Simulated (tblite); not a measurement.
## Run report: C5H15NOSi, geometry relaxation

The run: geometry relaxation of C5H15NOSi, SMILES CO[SiH2]CCN(C)C. Method and program: GFN2-xTB geometry optimisation, gas phase (tblite 0.8.0).

It belongs to a series of runs on one base structure; here: Se replaced by O.

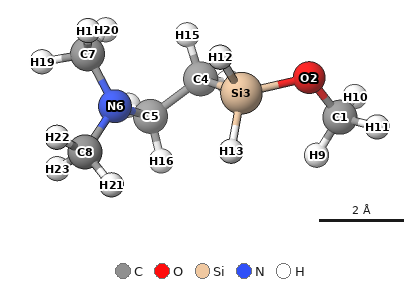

Fig. 1: The starting structure (ball-and-stick view, seen at a tilt; atoms are numbered from 1 in the order of the input). Bond lengths as drawn: C–C 1.50 Å, C–H 1.10 to 1.14 Å, C–N 1.41 to 1.43 Å, C–O 1.36 Å, C–Si 1.90 Å, H–Si 1.46 Å and O–Si 1.69 Å.

**Input file**
```
{"job": {"kind": "relax", "xc": "GFN2-xTB", "basis": "xTB"}, "charge": 0, "multiplicity": 1}
C      3.749500    -0.444600    -0.296900
O      2.938100    -0.586500     0.780700
Si     1.294400    -0.804100     0.471100
C      0.538500     0.908800     0.151200
C     -0.635700     0.812400    -0.774300
N     -1.623900    -0.022700    -0.174000
C     -2.256300     0.630000     0.911600
C     -2.405200    -0.823100    -1.027200
H      3.228600    -0.471000    -1.264500
H      4.225200     0.576100    -0.177200
H      4.548000    -1.195600    -0.246400
H      0.652600    -1.400500     1.637300
H      0.992800    -1.659700    -0.679000
H      1.305400     1.605200    -0.211700
H      0.205300     1.237400     1.154000
H     -0.369100     0.494800    -1.792800
H     -1.028600     1.874400    -0.913700
H     -2.370400    -0.046800     1.783700
H     -3.305400     0.908600     0.598300
H     -1.711200     1.572400     1.151800
H     -1.840800    -1.617500    -1.555500
H     -3.178900    -1.362600    -0.432200
H     -2.957600    -0.158500    -1.725100
```

The first line tells a small driver script what to run in tblite; the rest is the geometry in Å.

Run on 1 CPU thread, shared host.

Command:
```bash
OMP_NUM_THREADS=1 python <driver script> task.json out
```

**The program's output**
```
step      E/eV     max force
  0    -736.86591    2.797
  1    -737.16539    0.847
  2    -737.24181    0.534
  3    -737.30392    0.465
  4    -737.33844    0.429
  5    -737.36007    0.376
  6    -737.38227    0.409
  7    -737.40417    0.402
  8    -737.42216    0.294
  9    -737.43668    0.264
 10    -737.45084    0.262
 11    -737.46489    0.326
 12    -737.47664    0.222
 13    -737.48536    0.188
 14    -737.49265    0.192
 15    -737.50033    0.277
 16    -737.50848    0.238
 17    -737.51607    0.205
 18    -737.52249    0.167
 19    -737.52794    0.191
 20    -737.53289    0.199
 21    -737.53749    0.124
 22    -737.54128    0.132
 23    -737.54396    0.118
 24    -737.54608    0.107
 25    -737.54863    0.124
 26    -737.55260    0.191
 27    -737.55817    0.221
 28    -737.56358    0.190
 29    -737.56770    0.137
 30    -737.57178    0.158
 31    -737.57607    0.163
 32    -737.58046    0.160
 33    -737.58396    0.125
 34    -737.58626    0.105
 35    -737.58806    0.104
 36    -737.59036    0.121
 37    -737.59350    0.138
 38    -737.59630    0.114
 39    -737.59866    0.162
 40    -737.60112    0.140
 41    -737.60566    0.154
 42    -737.60783    0.162
 43    -737.61014    0.086
 44    -737.61131    0.079
 45    -737.61259    0.076
 46    -737.61410    0.110
 47    -737.61605    0.146
 48    -737.61753    0.081
 49    -737.61921    0.097
 50    -737.62048    0.086
 51    -737.62266    0.115
 52    -737.62375    0.112
 53    -737.62572    0.079
 54    -737.62687    0.077
 55    -737.62796    0.075
 56    -737.62886    0.062
 57    -737.62976    0.065
 58    -737.63051    0.069
 59    -737.63121    0.061
 60    -737.63197    0.068
 61    -737.63287    0.070
 62    -737.63379    0.059
 63    -737.63454    0.059
 64    -737.63519    0.069
 65    -737.63583    0.053
 66    -737.63642    0.055
 67    -737.63687    0.053
 68    -737.63725    0.053
 69    -737.63769    0.049
 70    -737.63827    0.049
 71    -737.63900    0.060
 72    -737.63979    0.058
 73    -737.64072    0.070
 74    -737.64193    0.077
 75    -737.64357    0.074
 76    -737.64554    0.092
 77    -737.64754    0.099
 78    -737.64944    0.101
 79    -737.65130    0.093
 80    -737.65300    0.086
 81    -737.65438    0.081
 82    -737.65563    0.084
 83    -737.65677    0.089
 84    -737.65814    0.086
 85    -737.65951    0.076
 86    -737.66105    0.059
 87    -737.66178    0.056
 88    -737.66260    0.060
 89    -737.66322    0.052
 90    -737.66401    0.055
 91    -737.66485    0.059
 92    -737.66566    0.064
 93    -737.66652    0.074
 94    -737.66765    0.072
 95    -737.66907    0.081
 96    -737.67066    0.071
 97    -737.67172    0.053
 98    -737.67238    0.049
 99    -737.67291    0.047
100    -737.67352    0.043
101    -737.67398    0.042
102    -737.67438    0.042
103    -737.67487    0.051
104    -737.67558    0.048
105    -737.67643    0.055
106    -737.67712    0.052
107    -737.67747    0.040
108    -737.67772    0.039
109    -737.67790    0.028
110    -737.67811    0.022
111    -737.67824    0.022
112    -737.67839    0.022
113    -737.67850    0.018
114    -737.67860    0.015
115    -737.67868    0.017
116    -737.67875    0.019
117    -737.67883    0.021
118    -737.67893    0.028
119    -737.67911    0.035
120    -737.67936    0.039
121    -737.67967    0.041
122    -737.67996    0.044
123    -737.68024    0.035
124    -737.68054    0.033
125    -737.68090    0.037
126    -737.68130    0.052
127    -737.68175    0.063
128    -737.68230    0.061
129    -737.68290    0.077
130    -737.68316    0.085
131    -737.68371    0.060
132    -737.68397    0.026
133    -737.68412    0.020
134    -737.68424    0.023
135    -737.68433    0.023
136    -737.68443    0.025
137    -737.68452    0.022
138    -737.68459    0.017
139    -737.68465    0.014
140    -737.68470    0.013
141    -737.68474    0.011
142    -737.68479    0.013
143    -737.68483    0.013
144    -737.68487    0.012
145    -737.68490    0.014
146    -737.68494    0.014
147    -737.68497    0.013
148    -737.68500    0.012
149    -737.68504    0.013
150    -737.68508    0.015
151    -737.68513    0.015
152    -737.68518    0.014
153    -737.68523    0.019
154    -737.68529    0.024
155    -737.68537    0.024
156    -737.68543    0.017
157    -737.68547    0.018
158    -737.68548    0.012
159    -737.68551    0.011
160    -737.68554    0.015
161    -737.68558    0.013
162    -737.68560    0.012
163    -737.68562    0.009
```

**Trajectory as extended XYZ (Å, eV, eV/Å), 5 of the 164 frames kept, from step=0 to step=163**
```
23
Properties=species:S:1:pos:R:3:forces:R:3 step=0 energy=-736.86591
C     3.7495   -0.4446   -0.2969    1.6290   1.4400  -0.5700
O     2.9381   -0.5865    0.7807   -2.5570  -0.9550   0.6120
Si    1.2944   -0.8041    0.4711    0.3300   0.0700   0.5070
C     0.5385    0.9088    0.1512    1.0430  -0.2790   0.6260
C    -0.6357    0.8124   -0.7743   -0.3980   1.6860  -0.8040
N    -1.6239   -0.0227   -0.1740    1.7880  -0.6000   0.4660
C    -2.2563    0.6300    0.9116   -1.6170   0.5360   0.3240
C    -2.4052   -0.8231   -1.0272   -1.5380  -0.5790  -0.2680
H     3.2286   -0.4710   -1.2645    0.2970  -0.1100   0.1920
H     4.2252    0.5761   -0.1772   -0.1180  -0.8020  -0.4690
H     4.5480   -1.1956   -0.2464   -0.1050   0.0440  -0.2500
H     0.6526   -1.4005    1.6373    0.3830  -0.0140   0.1060
H     0.9928   -1.6597   -0.6790    0.2980  -0.0680  -0.0750
H     1.3054    1.6052   -0.2117   -0.3120   0.0250   0.0560
H     0.2053    1.2374    1.1540    0.2220   0.2470  -0.6410
H    -0.3691    0.4948   -1.7928    0.0560  -0.3140   0.4080
H    -1.0286    1.8744   -0.9137   -0.0040  -0.5960  -0.0930
H    -2.3704   -0.0468    1.7837    0.2950   0.4760  -0.2720
H    -3.3054    0.9086    0.5983    0.5140   0.1110   0.3950
H    -1.7112    1.5724    1.1518   -0.6310  -0.9000   0.1720
H    -1.8408   -1.6175   -1.5555   -0.0540   0.7540   0.1690
H    -3.1789   -1.3626   -0.4322    0.4790   0.3300  -0.2460
H    -2.9576   -0.1585   -1.7251   -0.0010  -0.5040  -0.3460
23
Properties=species:S:1:pos:R:3:forces:R:3 step=41 energy=-737.60566
C     3.9032   -0.4591   -0.2458    0.0480   0.0180  -0.0310
O     2.8672   -0.8465    0.6032    0.0270   0.0210   0.0990
Si    1.2471   -0.8051    0.4377   -0.0110   0.0520   0.0190
C     0.6084    0.9434    0.0016   -0.0130   0.0580  -0.0130
C    -0.7167    0.8738   -0.7508   -0.0070   0.0540  -0.0290
N    -1.6109   -0.0594   -0.0853   -0.0020  -0.0270   0.0620
C    -2.4047    0.5796    0.9387   -0.0970   0.0480   0.1100
C    -2.4543   -0.7976   -0.9958   -0.0330  -0.0090  -0.0440
H     3.6087   -0.4874   -1.2965   -0.0220  -0.0140  -0.0110
H     4.2339    0.5551   -0.0023   -0.0390   0.0010   0.0070
H     4.7414   -1.1427   -0.0965    0.0060  -0.0160   0.0020
H     0.9015   -1.2195    1.7894   -0.0240  -0.0050  -0.0310
H     0.8459   -1.7528   -0.6053   -0.0240   0.0150  -0.0540
H     1.3229    1.5060   -0.6047    0.0240  -0.0430   0.0260
H     0.4682    1.5189    0.9193    0.0330  -0.0220  -0.0210
H    -0.5295    0.5130   -1.7648    0.0100  -0.0330   0.0170
H    -1.1698    1.8771   -0.8367    0.0000  -0.0260  -0.0380
H    -2.8396   -0.1830    1.5888    0.0380   0.0410  -0.0440
H    -3.2297    1.1841    0.5180    0.0810  -0.0190   0.0200
H    -1.7779    1.2332    1.5429    0.0130  -0.0830  -0.0080
H    -1.8303   -1.3582   -1.6905   -0.0260   0.0110   0.0030
H    -3.0592   -1.5047   -0.4262    0.0330   0.0370  -0.0280
H    -3.1307   -0.1411   -1.5693   -0.0140  -0.0580  -0.0110
23
Properties=species:S:1:pos:R:3:forces:R:3 step=82 energy=-737.65563
C     3.8749   -0.4624   -0.0922    0.0190   0.0310   0.0040
O     2.7783   -0.7794    0.7110    0.0200  -0.0030   0.0270
Si    1.1868   -0.7210    0.3602    0.0160   0.0140   0.0130
C     0.5800    1.0181   -0.1324    0.0010   0.0060  -0.0060
C    -0.7478    0.8464   -0.8584    0.0280   0.0580  -0.0540
N    -1.5651   -0.1215   -0.1477    0.0250   0.0540  -0.0230
C    -2.1818    0.4580    1.0234   -0.0090  -0.0140   0.0020
C    -2.5486   -0.7569   -0.9974    0.0090   0.0130   0.0120
H     3.6891   -0.7029   -1.1419    0.0240  -0.0030   0.0300
H     4.1054    0.6030   -0.0081   -0.0010   0.0170  -0.0360
H     4.7353   -1.0345    0.2599   -0.0140  -0.0200  -0.0010
H     0.6955   -1.1376    1.6616   -0.0180  -0.0540   0.0030
H     0.9035   -1.6209   -0.7621    0.0040  -0.0330   0.0000
H     1.2781    1.5595   -0.7736    0.0060  -0.0570  -0.0230
H     0.4498    1.6346    0.7576   -0.0180   0.0260  -0.0240
H    -0.5479    0.4406   -1.8518    0.0150  -0.0200  -0.0340
H    -1.2662    1.8119   -0.9985   -0.0440   0.0010   0.0570
H    -2.7456   -0.3151    1.5409   -0.0390   0.0090   0.0520
H    -2.8609    1.2890    0.7696   -0.0190  -0.0240   0.0330
H    -1.4113    0.8278    1.6945    0.0030   0.0080  -0.0010
H    -2.0354   -1.2768   -1.8053   -0.0310   0.0020  -0.0010
H    -3.1018   -1.4871   -0.4077    0.0090  -0.0210  -0.0310
H    -3.2691   -0.0459   -1.4326    0.0150   0.0090   0.0020
23
Properties=species:S:1:pos:R:3:forces:R:3 step=122 energy=-737.67996
C     3.8879   -0.4422    0.0404    0.0160   0.0070   0.0100
O     2.7364   -0.7272    0.7766    0.0020   0.0050  -0.0440
Si    1.1777   -0.7294    0.2890    0.0040  -0.0050   0.0030
C     0.5911    0.9993   -0.2694   -0.0120  -0.0140  -0.0070
C    -0.7876    0.8663   -0.9055   -0.0220  -0.0050   0.0060
N    -1.5697   -0.1289   -0.1907   -0.0080  -0.0090   0.0080
C    -2.0832    0.3725    1.0648    0.0100   0.0040   0.0080
C    -2.6385   -0.6803   -0.9951   -0.0010  -0.0060   0.0040
H     3.8579   -0.9132   -0.9458   -0.0060   0.0050   0.0300
H     4.0078    0.6370   -0.0897   -0.0170  -0.0040  -0.0100
H     4.7469   -0.8278    0.5918   -0.0030  -0.0040   0.0090
H     0.5977   -1.1892    1.5389    0.0070   0.0070   0.0140
H     1.0100   -1.6581   -0.8340   -0.0080   0.0080  -0.0300
H     1.2702    1.4560   -0.9917    0.0190  -0.0140   0.0030
H     0.5560    1.6804    0.5826   -0.0170  -0.0160  -0.0040
H    -0.6659    0.5028   -1.9286    0.0160   0.0080   0.0040
H    -1.3077    1.8394   -0.9558   -0.0090   0.0090   0.0020
H    -2.5465   -0.4472    1.6135    0.0090   0.0060  -0.0080
H    -2.8340    1.1682    0.9264    0.0250   0.0030  -0.0040
H    -1.2615    0.7612    1.6591   -0.0120   0.0170   0.0150
H    -2.2213   -1.1285   -1.8956    0.0030   0.0100   0.0060
H    -3.1425   -1.4589   -0.4237   -0.0050  -0.0050  -0.0090
H    -3.3858    0.0750   -1.2884    0.0070  -0.0070  -0.0060
23
Properties=species:S:1:pos:R:3:forces:R:3 step=163 energy=-737.68562
C     3.8905   -0.4278    0.0866    0.0020   0.0010   0.0020
O     2.7089   -0.7848    0.7361   -0.0010   0.0030   0.0050
Si    1.1686   -0.7754    0.1978    0.0000  -0.0020   0.0010
C     0.5963    0.9756   -0.2986    0.0000  -0.0020   0.0000
C    -0.7974    0.8738   -0.9057    0.0030   0.0000   0.0010
N    -1.5729   -0.1186   -0.1804   -0.0030   0.0020  -0.0010
C    -2.0611    0.3898    1.0824   -0.0010  -0.0040   0.0030
C    -2.6535   -0.6702   -0.9680   -0.0010   0.0000  -0.0020
H     4.0462   -1.0436   -0.8027    0.0000   0.0000  -0.0040
H     3.8756    0.6234   -0.2131   -0.0030  -0.0010  -0.0020
H     4.7172   -0.5881    0.7802    0.0060   0.0010   0.0010
H     0.5623   -1.2956    1.4107    0.0010   0.0000   0.0040
H     1.0246   -1.6391   -0.9805    0.0000  -0.0050  -0.0050
H     1.2684    1.4412   -1.0219   -0.0010   0.0020   0.0000
H     0.5866    1.6316    0.5729   -0.0060   0.0000  -0.0030
H    -0.7018    0.5222   -1.9355   -0.0010   0.0050   0.0020
H    -1.3058    1.8545   -0.9308    0.0050  -0.0040  -0.0030
H    -2.5314   -0.4225    1.6348   -0.0070  -0.0010   0.0050
H    -2.7974    1.2002    0.9535    0.0040  -0.0020  -0.0010
H    -1.2273    0.7647    1.6691    0.0020   0.0020  -0.0010
H    -2.2470   -1.1183   -1.8732    0.0030   0.0020   0.0000
H    -3.1498   -1.4496   -0.3909   -0.0020   0.0030  -0.0010
H    -3.4045    0.0838   -1.2538    0.0000  -0.0010   0.0020
```

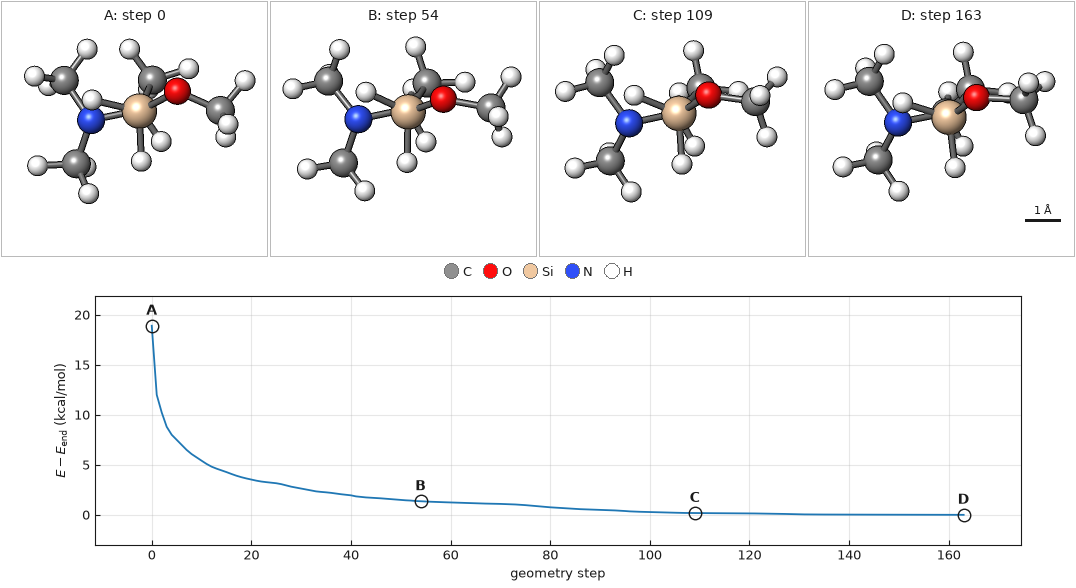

Fig. 2: Frames of the relaxation (ball-and-stick view, seen at a tilt) above the curves, on which the letters mark them (steps are counted from 0).

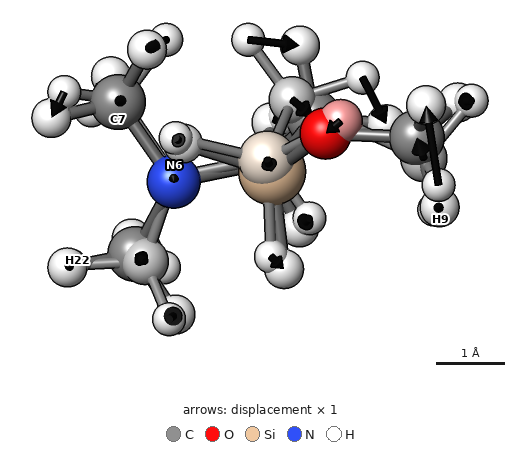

Fig. 3: Start (faint) and end (solid) with the displacements as black arrows, at true length (ball-and-stick view, seen at a tilt). The two geometries are laid on each other by the best rigid fit. The atom that moves furthest after the best rigid fit is H11 (1.22 Å). Largest moves by element: H 1.22 Å, C 0.46 Å, Si 0.30 Å, O 0.30 Å, N 0.11 Å. Among the contacts that change: O2–Si3 1.687 → 1.632 Å, N6–C8 1.407 → 1.446 Å, C1–H10 1.132 → 1.093 Å, C1–O2 1.356 → 1.395 Å. Among the angles that change: C1–O2–Si3 116.8° → 130.1°, O2–Si3–H12 109.6° → 96.7°, C7–N6–C8 118.6° → 110.9°. Over 163 geometry steps the energy falls by 18.9 kcal/mol. Largest force component: 2.6 eV/Å at the start, 0.007 eV/Å at the end. (Atoms are counted from 1 in the order of the input.)

**Summary**

| quantity | value |
| --- | --- |
| outcome | converged |
| total energy | −737.6856 eV |
| wall time | 2.4 s |
| peak memory | 0.18 GiB |

Hardware used: one thread of Arm Neoverse N1. The machine was shared with other jobs.
